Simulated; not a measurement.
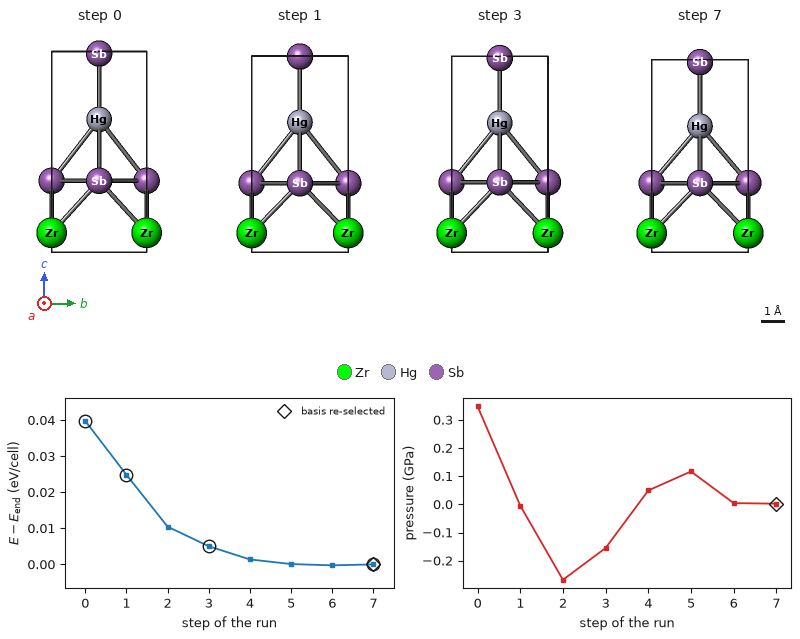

Frames of a relaxation of solid ZrHgSb₃ (built on the tetragonal perovskite type), marked on the history of the run. Style: ball-and-stick. Shown: the cell of the calculation, along the a axis.

Case: tetragonal perovskite type (P4mm, No. 99).

Level of theory: DFT PBE, scalar-relativistic, plane waves, PAW. (plane-wave cutoff 420 eV; k-point mesh 10 × 10 × 4; occupations gaussian; smearing width 0.1 eV; no spin polarisation; cell and atoms relaxed; force threshold 0.01 eV/Å; at most 80 steps)

**Describe the path.**

After 6 accepted moves (7 points after the start) the energy has fallen by 39.8 meV per cell of the calculation. Largest force component: 0.16 eV/Å at the start, 0.00055 eV/Å at the end. The pressure goes from 0.35 to 0.00 GPa. The SCF was repeated once at an unchanged geometry on a basis and grid sized afresh for the cell, which shifted the energy by 0.3 meV per cell of the calculation at most. The atom that moves furthest relative to the cell is the Hg atom (0.060 Å along −c). Largest moves by element: Hg 0.060 Å, Sb 0.030 Å, Zr 0.017 Å. Cell: a = b 4.173 → 4.249 Å (+1.8 %), c 8.821 → 8.459 Å (−4.1 %). Volume −0.6 %. Among the contacts that change: Hg–Sb 3.412 → 3.280 Å, Hg–Sb 2.891 → 2.815 Å, Sb–Sb 2.951 → 3.005 Å, Sb–Zr 3.099 → 3.149 Å. Among the angles between lasting bonds that change: Zr–Sb–Zr 84.8° → 87.9°. The space group stays P4mm (No. 99). From step 0 to 1: a Sb atom moves most (0.06 Å), volume +1.1 %, energy −14.9 meV per cell of the calculation. From step 1 to 3: a Sb atom moves most (0.06 Å), volume −0.7 %, energy −19.9 meV per cell of the calculation. From step 3 to 7: the Hg atom moves most (0.04 Å), volume −1.0 %, energy −5.0 meV per cell of the calculation.

Cost: the PBE cell relaxation behind this (5 atoms in its input) took 6.5 min (wall time) on one thread of Arm Neoverse V2, with a peak memory of 0.61 GiB. The command was `dft run input.yaml --threads 1 --pin off --max-ram 2560MiB --backend cpu --events-out ev --progress --plain --runs-dir out`. The host was shared, and the program was a development build.
